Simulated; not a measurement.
## GdCu2Si2: molecular dynamics (part 1 of 7)

System: GdCu2Si2 (disordered cell, 15 atoms in the cell).
Method: DFT PBE, scalar-relativistic, plane waves, PAW, spin-polarised.

It belongs to a series of runs on one base structure; here: melt, thermostat set to 2760 K. Figures and captions count atoms from 1; the log counts them from 0 in places.

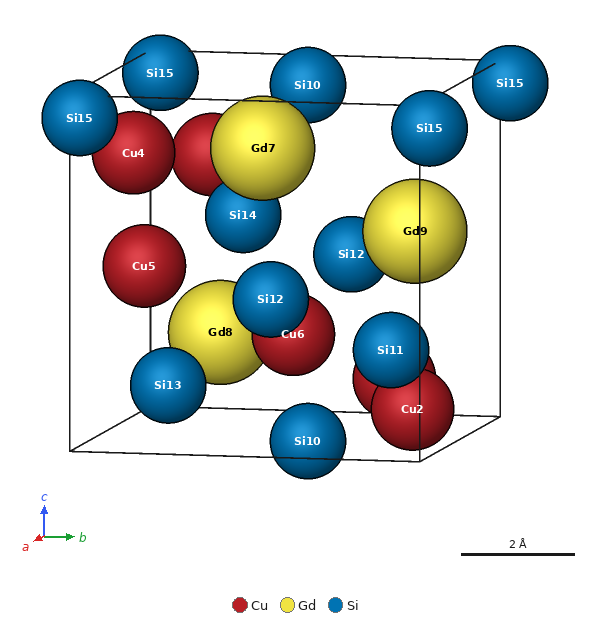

Figure 1. The structure as given in the input (spheres-only view of the cell of the calculation, seen slightly off an axis; atoms are numbered from 1 in the order of the input). An atom can appear more than once, as a periodic image.

Input:
```yaml
crystal:
  lattice:
    - [6.3823327068, 0.0, 0.0]
    - [0.0, 6.3823327068, 0.0]
    - [0.0, 0.0, 6.3823327068]
  atoms:
    - { symbol: Cu, position: [0.2279397908, 0.2296688342, 0.7425799603] }
    - { symbol: Cu, position: [0.5515738557, 0.8760289774, 0.0880441434] }
    - { symbol: Cu, position: [0.1688788322, 0.7360025036, 0.1204103238] }
    - { symbol: Cu, position: [0.6480353678, 0.1009649554, 0.7972250611] }
    - { symbol: Cu, position: [0.8989206158, 0.1896273684, 0.5135189134] }
    - { symbol: Cu, position: [0.6637367311, 0.5612777978, 0.3027591242] }
    - { symbol: Gd, position: [0.8807165931, 0.5235948805, 0.8517441076], spin: 7.65 }
    - { symbol: Gd, position: [0.2522600778, 0.2582014817, 0.2469216558], spin: 7.65 }
    - { symbol: Gd, position: [0.3650068851, 0.839906093, 0.5624229688], spin: 7.65 }
    - { symbol: Si, position: [0.4476173761, 0.5533759089, 0.9749756319] }
    - { symbol: Si, position: [0.8751141446, 0.8892958026, 0.2946033287] }
    - { symbol: Si, position: [0.014707481, 0.5778941756, 0.4455940654] }
    - { symbol: Si, position: [0.6982961332, 0.2117409507, 0.1532570279] }
    - { symbol: Si, position: [0.5331700447, 0.3878354913, 0.6162717148] }
    - { symbol: Si, position: [0.9861499498, 0.0250696902, 0.9354423974] }
basis:
  ecutwfc: 420
kpoints:
  mp_grid: { grid: [1, 1, 1] }
hamiltonian:
  xc: pbe
scf:
  occupations: { method: gaussian, width: 0.1 }
  lower_state_search: "off"
  convergence: { dr2_threshold: 1.0e-06 }
output:
  forces: true
  stress: true
  eigenvalues: true
  populations: true
magnetization:
  spin_polarized: true
md:
  timestep: 3.0
  n_steps: 240
  ensemble: nvt_langevin
  friction: 0.04
  temperature: 2760
  initial_velocities: maxwell_boltzmann
  seed: 469409
```

Hardware: 8 threads of Arm Neoverse V2, 24 GiB of memory available, shared host.

Launched with:
```bash
dft run input.yaml --threads 8 --pin off --max-ram 14336MiB --backend cpu --events-out ev --progress --plain --runs-dir out
```

What the program printed:
```
Warning: md: disabling space-group detection — thermal motion breaks the input geometry's symmetry, so no spatial operation reduces the k-mesh or symmetrises the density; time reversal is kept, so that k and −k are solved as one point where they differ and the mesh holds both, and exact exchange and, on two spinor components, a DFT+U term hold to it where the run has them: on two components no moment then forms, and a state that bears one, which a typed moment (crystal.atoms[].spin; refused beside efield: under a hybrid functional) reaches, can lie lower, under hf by electronvolts; crystal.symmetry.detect: false (a key that needs symmetry detection or time reversal refuses this as the deck is read) with time_reversal: false beside it drops time reversal too
Warning: scf.convergence.dr2_threshold = 1e-6 eV is looser than this run's default, which is 1e-7 eV or tighter. The error in the forces grows as the threshold's square root, so leave the key out unless less accurate forces are enough
Warning: output.stress: scf.convergence.dr2_threshold = 1e-6 eV is looser than the 1.5e-9 eV advised for a printed stress (1e-10 eV for each atom of the cell: 15). What an SCF threshold leaves in a stress goes as its square root, and in the free energy as the threshold itself, and one threshold admits the most on a small cell: of the crystals measured, under no hybrid functional and no lock of the moments, on runs that ended without the residual-converged pass, on stresses that held no estimate of that error, the worst erred by over 100 MPa in a component at 1e-7 eV an atom and by under 5 at 1e-10. Set scf.convergence.dr2_threshold to 1.5e-9 eV or tighter. The threshold is an SCF's pass mark: one that does not reach it within its budget of iterations ends unconverged, or closes short of it on a stop that the run arms, and scf.convergence.dr2_threshold's page says what that costs each kind of run
Gd: projections on atomic orbitals take those of the free atom [Kr 4d10] 4f7 5s2 5p6 5d1 6s2, of charge +0.00 (hamiltonian.pseudopotentials.projection_atoms); the dataset's partial waves leave at most 2.5e-4 of an orbital's norm unspanned inside its sphere
Engine: dft, aarch64-unknown-linux-gnu
Pseudopotentials: kind: paw
Pseudopotential: Cu, paw, valence charge 19, recommended cutoff 420 eV (normal), Cu.paw
Pseudopotential: Gd, paw, valence charge 18, recommended cutoff 420 eV (normal), Gd.paw
Pseudopotential: Si, paw, valence charge 4, recommended cutoff 420 eV (normal), Si.paw
Functional definition: PBE
  parameter kappa = 0.804
  parameter beta = 0.06672455060314922
  exchange = pbe_x(kappa = kappa, mu = beta*pi^2/3)
  correlation = pbe_c(beta = beta)
Crystal: 15 atoms, lattice volume = 259.979 Å³
Basis set: ecut = 420 eV, 5041 PW (Γ), exchange–correlation on 90×90×90 points (8 copies of the dense FFT grid, shifted against one another)
Bands: 129, of which v1, the nominal top of the filled ones, is band 96 counted from 1 (95 counted from 0)
Symmetry: 1 space group operations
k-points: 1
Non-local potential: Cu, projectors of the file, l = 0: 3, l = 1: 2, l = 2: 3, l = 3: 1
Non-local potential: Gd, projectors of the file, l = 0: 3, l = 1: 2, l = 2: 2, l = 3: 3
Non-local potential: Si, projectors of the file, l = 0: 2, l = 1: 2, l = 2: 2
PAW form: soft (Blöchl's): semilocal exchange-correlation on the pseudo side does not see the compensation charge
PAW one-centre angular grid: Cu, 590 points (default); XC on 64 Gauss nodes
PAW one-centre angular grid: Gd, 590 points (default); XC on 64 Gauss nodes
PAW one-centre angular grid: Si, 110 points (default); XC on 64 Gauss nodes
Initial density: superposition of atomic densities (chi_scale 0.1, normalization cell, long waves kept (reshape's long-wave potential 0.01 eV rms))
Starting moments: Σ|m| = 22.95 μB on 3 of 15 sites
Initial wavefunctions: pseudopotential atomic-orbital guess
Functional: x = pbe(κ = 0.804, μ = 0.2195149727645171), c = pbe(β = 0.06672455060314922)
SCF iter   1: F=—  HF=-71668.039440 eV  |F-HF|=—  |Δ(HF+E_count)|=         —  Δρ=7.04e-1 (↑5.14e-1 ↓7.04e-1)  dr2=3.97e3  dr2_m=8.93e1  M=3.604 μB ∫|m|=5.463 μB  β_m=0.02  ethr=3.10e-3  ⟨swp⟩=7.0  Hψ=1004  notcnv=0
Mixer restart at iter 1: flushing history
preconditioner: auto → Kerker (q_TF=auto, 2.594 Å⁻¹)  [metal: Δε(μ)=0.073 eV  Ē_g=8.375 eV  σ=0.100 eV  W_gap=0.40  n_scr=80 (ndim 8)  ℏωp=27.1 eV  f_vac=0.000  D(μ)=26.66/eV (n_scr^D=364)]
spin=Collinear: Kerker preconditioning applied to the charge; magnetization (m = ρ↑ − ρ↓) channel mixes plain (no charge-response kernel on spin).
SCF iter   2: F=—  HF=-71592.608546 eV  |F-HF|=—  |Δ(HF+E_count)|=    7.54e1  Δρ=4.21e-1 (↑3.47e-1 ↓4.21e-1)  dr2=1.61e3  dr2_m=2.11e1  M=11.223 μB ∫|m|=12.142 μB  β_m=0.03  ethr=3.10e-3  ⟨swp⟩=3.0  Hψ=481  notcnv=0  defer=40
Mixer restart at iter 2: flushing history
SCF iter   3: F=—  HF=-71576.256876 eV  |F-HF|=—  |Δ(HF+E_count)|=    1.64e1  Δρ=2.13e-1 (↑1.68e-1 ↓2.13e-1)  dr2=1.40e2  dr2_m=5.09e1  M=22.468 μB ∫|m|=23.809 μB  β_m=0.09  ethr=3.10e-3  ⟨swp⟩=3.5  Hψ=448  notcnv=0  defer=29
Mixer restart at iter 3: flushing history
SCF iter   4: F=—  HF=-71573.038089 eV  |F-HF|=—  |Δ(HF+E_count)|=    3.22e0  Δρ=1.92e-1 (↑1.45e-1 ↓1.92e-1)  dr2=1.01e2  dr2_m=4.32e1  M=22.601 μB ∫|m|=23.651 μB  β_m=0.14  ethr=3.10e-3  ⟨swp⟩=2.0  Hψ=332  notcnv=0  defer=29
Mixer restart at iter 4: flushing history
SCF iter   5: F=—  HF=-71569.394980 eV  |F-HF|=—  |Δ(HF+E_count)|=    3.64e0  Δρ=1.64e-1 (↑1.17e-1 ↓1.64e-1)  dr2=6.41e1  dr2_m=3.30e1  M=22.605 μB ∫|m|=23.444 μB  β_m=0.23  ethr=3.10e-3  ⟨swp⟩=2.0  Hψ=320  notcnv=0  defer=29
Mixer restart at iter 5: flushing history
SCF iter   6: F=—  HF=-71565.609367 eV  |F-HF|=—  |Δ(HF+E_count)|=    3.79e0  Δρ=1.28e-1 (↑8.72e-2 ↓1.28e-1)  dr2=3.51e1  dr2_m=2.09e1  M=22.327 μB ∫|m|=23.079 μB  β_m=0.38  ethr=3.10e-3  ⟨swp⟩=2.0  Hψ=367  notcnv=0  defer=29
Mixer restart at iter 6: flushing history
SCF iter   7: F=—  HF=-71561.969329 eV  |F-HF|=—  |Δ(HF+E_count)|=    3.64e0  Δρ=8.40e-2 (↑5.37e-2 ↓8.40e-2)  dr2=1.65e1  dr2_m=8.81e0  M=22.042 μB ∫|m|=22.735 μB  β_m=0.70  ethr=3.10e-3  ⟨swp⟩=3.0  Hψ=414  notcnv=0  defer=29
Mixer restart at iter 7: flushing history
SCF iter   8: F=—  HF=-71559.415720 eV  |F-HF|=—  |Δ(HF+E_count)|=    2.55e0  Δρ=3.35e-2 (↑2.09e-2 ↓3.35e-2)  dr2=7.29e0  dr2_m=8.75e-1  M=21.978 μB ∫|m|=22.379 μB  β_m=0.30  ethr=3.10e-3  ⟨swp⟩=2.5  Hψ=463  notcnv=0  defer=34
Mixer restart at iter 8: flushing history
spin-set hold released at iteration 8 (site moments contracting): the magnetisation degrees of freedom join the quasi-Newton model from the next iteration; the mixer history was flushed
SCF iter   9: F=—  HF=-71563.330612 eV  |F-HF|=—  |Δ(HF+E_count)|=    3.91e0  Δρ=2.51e-2 (↑1.54e-2 ↓2.51e-2)  dr2=3.66e0  dr2_m=5.59e-1  M=21.995 μB ∫|m|=22.416 μB  β_m=0.65  ethr=3.10e-3  ⟨swp⟩=2.0  Hψ=317  notcnv=0  defer=34
SCF iter  10: F=—  HF=-71568.014381 eV  |F-HF|=—  |Δ(HF+E_count)|=    4.68e0  Δρ=7.81e-2 (↑1.00e-2 ↓7.81e-2)  dr2=2.18e1  dr2_m=3.50e0  M=20.616 μB ∫|m|=21.101 μB  β_m=0.48  ethr=1.90e-3  ⟨swp⟩=3.0  Hψ=499  notcnv=0  defer=34
SCF iter  11: F=—  HF=-71567.662111 eV  |F-HF|=—  |Δ(HF+E_count)|=   3.52e-1  Δρ=1.27e-2 (↑7.27e-3 ↓1.27e-2)  dr2=9.55e-1  dr2_m=3.40e-2  M=22.001 μB ∫|m|=22.492 μB  β_m=0.53  ethr=1.90e-3  ⟨swp⟩=2.5  Hψ=445  notcnv=0  defer=34
SCF iter  12: F=—  HF=-71567.613929 eV  |F-HF|=—  |Δ(HF+E_count)|=   4.82e-2  Δρ=1.08e-2 (↑5.80e-3 ↓1.08e-2)  dr2=6.09e-1  dr2_m=4.71e-2  M=21.999 μB ∫|m|=22.423 μB  β_m=0.52  ethr=4.97e-4  ⟨swp⟩=2.5  Hψ=486  notcnv=0  defer=34
SCF iter  13: F=—  HF=-71567.551267 eV  |F-HF|=—  |Δ(HF+E_count)|=   6.27e-2  Δρ=9.67e-3 (↑1.98e-3 ↓9.67e-3)  dr2=3.60e-1  dr2_m=5.36e-2  M=22.000 μB ∫|m|=22.453 μB  β_m=0.46  ethr=3.17e-4  ⟨swp⟩=2.5  Hψ=348  notcnv=0  defer=34
SCF iter  14: F=—  HF=-71567.530825 eV  |F-HF|=—  |Δ(HF+E_count)|=   2.04e-2  Δρ=8.37e-3 (↑1.31e-3 ↓8.37e-3)  dr2=2.56e-1  dr2_m=4.18e-2  M=22.000 μB ∫|m|=22.455 μB  β_m=0.53  ethr=1.87e-4  ⟨swp⟩=1.5  Hψ=286  notcnv=0  defer=34
SCF iter  15: F=—  HF=-71567.521241 eV  |F-HF|=—  |Δ(HF+E_count)|=   9.58e-3  Δρ=7.26e-3 (↑8.65e-4 ↓7.26e-3)  dr2=2.00e-1  dr2_m=3.07e-2  M=21.999 μB ∫|m|=22.449 μB  β_m=0.64  ethr=1.33e-4  ⟨swp⟩=1.5  Hψ=243  notcnv=0  defer=34
SCF iter  16: F=—  HF=-71567.498815 eV  |F-HF|=—  |Δ(HF+E_count)|=   2.24e-2  Δρ=4.38e-3 (↑7.58e-4 ↓4.38e-3)  dr2=7.65e-2  dr2_m=1.04e-2  M=21.999 μB ∫|m|=22.451 μB  β_m=0.50  ethr=1.04e-4  ⟨swp⟩=2.0  Hψ=266  notcnv=0  defer=34
SCF iter  17: F=—  HF=-71567.488935 eV  |F-HF|=—  |Δ(HF+E_count)|=   9.88e-3  Δρ=2.35e-3 (↑3.68e-4 ↓2.35e-3)  dr2=2.10e-2  dr2_m=3.09e-3  M=21.999 μB ∫|m|=22.449 μB  β_m=0.41  ethr=3.98e-5  ⟨swp⟩=2.0  Hψ=290  notcnv=0  defer=34
SCF iter  18: F=—  HF=-71567.486040 eV  |F-HF|=—  |Δ(HF+E_count)|=   2.89e-3  Δρ=9.49e-4 (↑3.07e-4 ↓9.49e-4)  dr2=3.27e-3  dr2_m=5.36e-4  M=21.998 μB ∫|m|=22.444 μB  β_m=0.63  ethr=1.09e-5  ⟨swp⟩=2.0  Hψ=370  notcnv=0  defer=34
SCF iter  19: F=—  HF=-71567.486150 eV  |F-HF|=—  |Δ(HF+E_count)|=   1.10e-4  Δρ=4.09e-4 (↑2.04e-4 ↓4.09e-4)  dr2=7.95e-4  dr2_m=8.59e-5  M=21.998 μB ∫|m|=22.445 μB  β_m=0.61  ethr=1.71e-6  ⟨swp⟩=2.0  Hψ=359  notcnv=0  defer=34
SCF iter  20: F=—  HF=-71567.486144 eV  |F-HF|=—  |Δ(HF+E_count)|=   5.61e-6  Δρ=2.82e-4 (↑2.05e-4 ↓2.82e-4)  dr2=4.65e-4  dr2_m=1.35e-5  M=21.998 μB ∫|m|=22.445 μB  β_m=0.48  ethr=4.14e-7  ⟨swp⟩=2.0  Hψ=385  notcnv=0  defer=34
SCF iter  21: F=—  HF=-71567.486076 eV  |F-HF|=—  |Δ(HF+E_count)|=   6.84e-5  Δρ=1.31e-4 (↑5.05e-5 ↓1.31e-4)  dr2=9.10e-5  dr2_m=6.73e-6  M=21.998 μB ∫|m|=22.445 μB  β_m=0.48  ethr=2.42e-7  ⟨swp⟩=2.0  Hψ=314  notcnv=0  defer=34
SCF iter  22: F=—  HF=-71567.486074 eV  |F-HF|=—  |Δ(HF+E_count)|=   1.46e-6  Δρ=6.18e-5 (↑5.32e-5 ↓6.18e-5)  dr2=2.97e-5  dr2_m=5.02e-7  M=21.998 μB ∫|m|=22.446 μB  β_m=0.41  ethr=4.74e-8  ⟨swp⟩=2.0  Hψ=361  notcnv=0  defer=34
SCF iter  23: F=—  HF=-71567.486072 eV  |F-HF|=—  |Δ(HF+E_count)|=   2.58e-6  Δρ=3.00e-5 (↑1.85e-5 ↓3.00e-5)  dr2=7.85e-6  dr2_m=3.91e-7  M=21.998 μB ∫|m|=22.446 μB  β_m=0.43  ethr=1.55e-8  ⟨swp⟩=2.0  Hψ=323  notcnv=0  defer=34
SCF iter  24: F=—  HF=-71567.486072 eV  |F-HF|=—  |Δ(HF+E_count)|=   1.50e-8  Δρ=1.85e-5 (↑1.40e-5 ↓1.85e-5)  dr2=3.67e-6  dr2_m=9.83e-8  M=21.998 μB ∫|m|=22.446 μB  β_m=0.46  ethr=4.09e-9  ⟨swp⟩=2.0  Hψ=361  notcnv=0  defer=34
SCF iter  25: F=—  HF=-71567.486072 eV  |F-HF|=—  |Δ(HF+E_count)|=   1.73e-7  Δρ=1.46e-5 (↑1.46e-5 ↓1.46e-5)  dr2=2.59e-6  dr2_m=4.35e-8  M=21.998 μB ∫|m|=22.446 μB  β_m=0.44  ethr=1.91e-9  ⟨swp⟩=2.0  Hψ=303  notcnv=0  defer=34
SCF iter  26: F=-71567.486071 eV  HF=-71567.486072 eV  |F-HF|=3.46e-7  |Δ(HF+E_count)|=  9.60e-10  Δρ=7.17e-6 (↑6.55e-6 ↓7.17e-6)  dr2=5.45e-7  dr2_m=1.08e-8  M=21.998 μB ∫|m|=22.446 μB  ethr=5.21e-10  ⟨swp⟩=11.5  Hψ=1464  notcnv=0
SCF 1 converged in 26 iterations: F = -71567.486071 eV  dr2 = 5.45e-7
  greatest PAW one-centre occupation: 1.000 electrons in one spin orbital (limit 2), on the Cu atom at site 0 (counted from 0), in its partial waves of l = 0
md step     0: t =     0.00 fs  T =  2576.0 K  F+E_penalty+E_count = -71567.48607144 eV  E_kin = 4.994606 eV  P_inst = 1.9860 GPa  (26 SCF iters)
Initial density: handed on by an earlier stage of this run
Starting moments: Σ|m| = 22.95 μB on 3 of 15 sites; this step starts from the density that it was given
Initial wavefunctions: those handed on with the density
iter 1 solved again at ethr=2.71e-5 eV; its pass at ethr=3.10e-3 eV (dr2=5.20e-2 eV) is discarded
SCF iter   1: F=—  HF=-71567.389643 eV  |F-HF|=—  |Δ(HF+E_count)|=         —  Δρ=6.71e-3 (↑5.73e-3 ↓6.71e-3)  dr2=5.40e-2  dr2_m=7.31e-2  M=21.999 μB ∫|m|=22.446 μB  β_m=0.30  ethr=2.71e-5  ⟨swp⟩=3.0  Hψ=1097  notcnv=0
preconditioner: auto → Resta (q_TF=auto, 2.594 Å⁻¹)  ε∞=10.7  [insulator: Δε(μ)=0.343 eV  Ē_g=8.676 eV  σ=0.100 eV  W_gap=0.98  n_scr=80 (ndim 8)  ℏωp=27.1 eV  f_vac=0.001  D(μ)=0.63/eV (n_scr^D=0)  ε∞_Penn≈10.7]
spin=Collinear: Resta preconditioning applied to the charge; magnetization (m = ρ↑ − ρ↓) channel mixes plain (no charge-response kernel on spin).
SCF iter   2: F=—  HF=-71567.392222 eV  |F-HF|=—  |Δ(HF+E_count)|=   2.58e-3  Δρ=4.77e-3 (↑4.09e-3 ↓4.77e-3)  dr2=2.63e-2  dr2_m=3.83e-2  M=21.999 μB ∫|m|=22.444 μB  β_m=0.60  ethr=2.71e-5  ⟨swp⟩=2.5  Hψ=428  notcnv=0
SCF iter   3: F=—  HF=-71567.414622 eV  |F-HF|=—  |Δ(HF+E_count)|=   2.24e-2  Δρ=3.97e-3 (↑3.84e-3 ↓3.97e-3)  dr2=1.03e-1  dr2_m=1.97e-3  M=21.999 μB ∫|m|=22.444 μB  β_m=0.36  ethr=1.37e-5  ⟨swp⟩=2.0  Hψ=506  notcnv=0  recentre
SCF iter   4: F=—  HF=-71567.396949 eV  |F-HF|=—  |Δ(HF+E_count)|=   1.77e-2  Δρ=8.54e-4 (↑7.80e-4 ↓8.54e-4)  dr2=1.40e-3  dr2_m=1.24e-3  M=21.999 μB ∫|m|=22.444 μB  β_m=0.48  ethr=1.37e-5  ⟨swp⟩=2.0  Hψ=476  notcnv=0
SCF iter   5: F=—  HF=-71567.397341 eV  |F-HF|=—  |Δ(HF+E_count)|=   3.92e-4  Δρ=2.42e-4 (↑1.85e-4 ↓2.42e-4)  dr2=3.47e-4  dr2_m=1.57e-5  M=21.999 μB ∫|m|=22.442 μB  β_m=0.49  ethr=7.30e-7  ⟨swp⟩=2.0  Hψ=432  notcnv=0
SCF iter   6: F=—  HF=-71567.397268 eV  |F-HF|=—  |Δ(HF+E_count)|=   7.29e-5  Δρ=8.62e-5 (↑8.03e-5 ↓8.62e-5)  dr2=6.93e-5  dr2_m=1.10e-6  M=21.999 μB ∫|m|=22.442 μB  β_m=0.47  ethr=1.81e-7  ⟨swp⟩=2.0  Hψ=395  notcnv=0
SCF iter   7: F=—  HF=-71567.397263 eV  |F-HF|=—  |Δ(HF+E_count)|=   5.57e-6  Δρ=4.28e-5 (↑3.44e-5 ↓4.28e-5)  dr2=1.43e-5  dr2_m=3.59e-7  M=21.999 μB ∫|m|=22.442 μB  β_m=0.45  ethr=3.61e-8  ⟨swp⟩=2.0  Hψ=343  notcnv=0
SCF iter   8: F=—  HF=-71567.397261 eV  |F-HF|=—  |Δ(HF+E_count)|=   1.49e-6  Δρ=2.19e-5 (↑2.04e-5 ↓2.19e-5)  dr2=4.20e-6  dr2_m=1.56e-7  M=21.999 μB ∫|m|=22.442 μB  β_m=0.61  ethr=7.47e-9  ⟨swp⟩=2.0  Hψ=359  notcnv=0
SCF iter   9: F=—  HF=-71567.397263 eV  |F-HF|=—  |Δ(HF+E_count)|=   1.49e-6  Δρ=3.03e-5 (↑2.55e-5 ↓3.03e-5)  dr2=6.27e-6  dr2_m=9.69e-8  M=21.999 μB ∫|m|=22.442 μB  β_m=0.48  ethr=2.19e-9  ⟨swp⟩=2.0  Hψ=442  notcnv=0
SCF iter  10: F=-71567.397261 eV  HF=-71567.397262 eV  |F-HF|=3.16e-7  |Δ(HF+E_count)|=   9.22e-7  Δρ=7.44e-6 (↑7.01e-6 ↓7.44e-6)  dr2=4.67e-7  dr2_m=1.16e-8  M=21.999 μB ∫|m|=22.442 μB  ethr=5.21e-10  ⟨swp⟩=4.5  Hψ=983  notcnv=0
SCF 2 converged in 10 iterations: F = -71567.397261 eV  dr2 = 4.67e-7
[... from here on the iterations of each SCF are left out, up to the last one ...]
md step     1: t =     3.00 fs  T =  2077.4 K  F+E_penalty+E_count = -71567.39726149 eV  E_kin = 4.027927 eV  P_inst = 1.9677 GPa  (10 SCF iters)
[... from here on the SCF iterations and repeated set-up lines of each step are left out, up to the last step ...]
SCF 3 converged in 10 iterations: F = -71567.156182 eV  dr2 = 4.17e-7
md step     2: t =     6.00 fs  T =  2359.1 K  F+E_penalty+E_count = -71567.15618246 eV  E_kin = 4.574119 eV  P_inst = 2.7831 GPa  (10 SCF iters)
SCF 4 converged in 10 iterations: F = -71566.801158 eV  dr2 = 4.43e-7
md step     3: t =     9.00 fs  T =  1761.8 K  F+E_penalty+E_count = -71566.80115769 eV  E_kin = 3.415979 eV  P_inst = 3.0514 GPa  (10 SCF iters)
SCF 5 converged in 10 iterations: F = -71566.428549 eV  dr2 = 2.52e-7
md step     4: t =    12.00 fs  T =  1898.0 K  F+E_penalty+E_count = -71566.42854948 eV  E_kin = 3.680067 eV  P_inst = 3.8874 GPa  (10 SCF iters)
SCF 6 converged in 10 iterations: F = -71566.054741 eV  dr2 = 2.68e-7
md step     5: t =    15.00 fs  T =  1750.2 K  F+E_penalty+E_count = -71566.05474149 eV  E_kin = 3.393402 eV  P_inst = 4.5158 GPa  (10 SCF iters)
SCF 7 converged in 10 iterations: F = -71565.743138 eV  dr2 = 3.10e-7
```

Cost: the PBE dynamics run behind this (15 atoms in its input) took 7.1 min of wall time on 8 threads of Arm Neoverse V2. The machine was shared, so the time is rough. The program was a development build.
